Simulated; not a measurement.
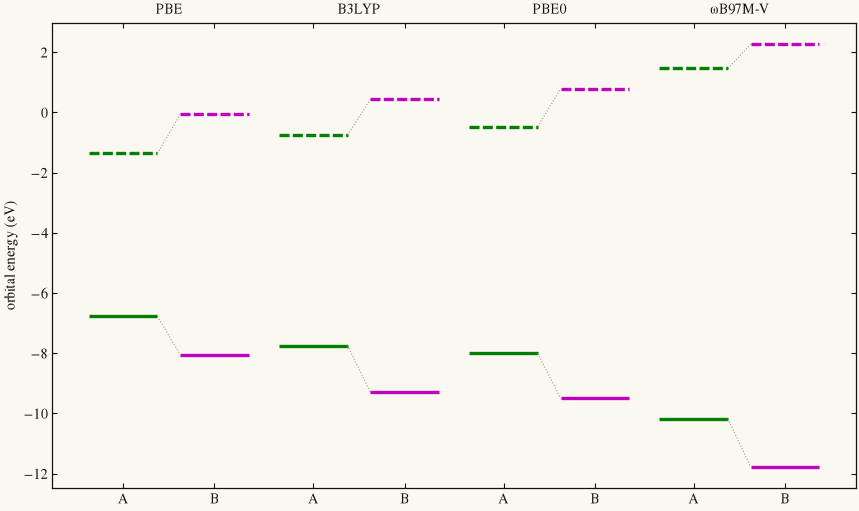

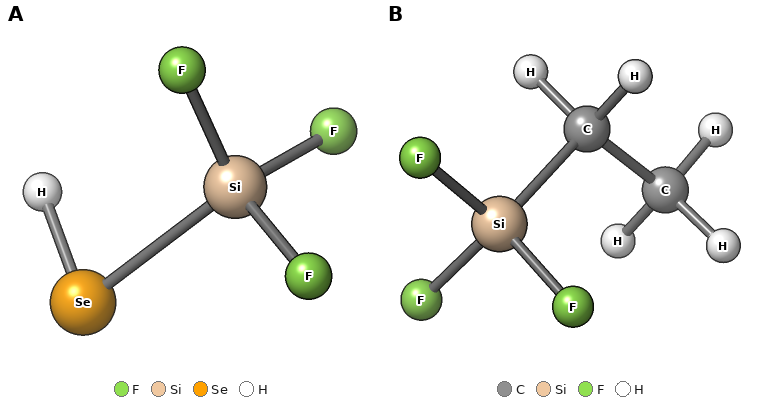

One change: A, SiHSeF₃ (SMILES F[Si](F)(F)[SeH]), becomes B, C₂H₅F₃Si (SMILES CC[Si](F)(F)F). SeH on Si is replaced by C₂H₅. HOMO (solid) and LUMO (dashed) computed in def2-TZVPP at PBE0-D4/def2-TZVP geometries, both minima by their frequencies, gas phase. Empty levels above zero depend strongly on the basis.

What does the change do to HOMO and LUMO?

Answer. PBE: the HOMO falls by 1.28 eV, the LUMO rises by 1.31 eV, and the separation goes from 5.41 to 8.00 eV. B3LYP: the HOMO falls by 1.56 eV, the LUMO rises by 1.18 eV, and the separation goes from 7.00 to 9.74 eV. PBE0: the HOMO falls by 1.50 eV, the LUMO rises by 1.25 eV, and the separation goes from 7.54 to 10.29 eV. ωB97M-V: the HOMO falls by 1.59 eV, the LUMO rises by 0.81 eV, and the separation goes from 11.65 to 14.05 eV.

Do the functionals agree on the effect?

Answer. They agree on the direction for both levels; the HOMO shift lies between −1.59 and −1.28 eV and the LUMO shift between 0.81 and 1.31 eV, while the separations themselves differ by up to 6.2 eV between functionals.
